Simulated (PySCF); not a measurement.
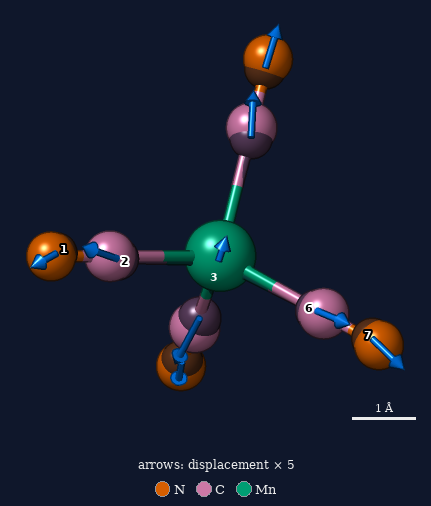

A relaxation of MnC4N4 (charge −2, multiplicity 6). The starting structure is drawn faded, the final one solid; blue arrows show the displacements, magnified 5 times. The two geometries are superimposed by the best rigid fit.

Style: ball-and-stick. Shown at a tilt.

The start comes from GFN2-xTB. Its atoms were then displaced at random by about 0.03 Å.

The calculation used PBE0-D3(BJ)/def2-SVP geometry optimisation, gas phase (PySCF 2.14.0, density-fitted response routines). 

Question: Which element moves most?

Answer: Carbon: up to 0.24 Å, against 0.17 Å for nitrogen.

Question: What happened in the run?

Answer: The largest move after the best rigid fit is that of a C atom, 0.24 Å. Largest moves by element: C 0.24 Å, N 0.17 Å, Mn 0.09 Å. Some distances before and after: C–Mn 1.882 → 2.181 Å, C–Mn 2.014 → 2.180 Å, C–Mn 2.099 → 2.182 Å, C–N 1.252 → 1.169 Å. Bond angles that change, for instance: Mn–C–N 173.8° → 179.6°, C–Mn–C 106.3° → 110.2°, C–Mn–C 112.7° → 109.4°. Over 8 geometry steps the energy falls by 27.5 kcal/mol.

Limits of the set-up: the basis has no diffuse functions, which an anion needs.

The PBE0-D3(BJ)/def2-SVP geometry optimisation behind this (9 atoms in its input) needed 3.9 min of wall time on one thread of AMD EPYC 9R45, with a peak memory of 0.69 GiB. The host was shared with other jobs.
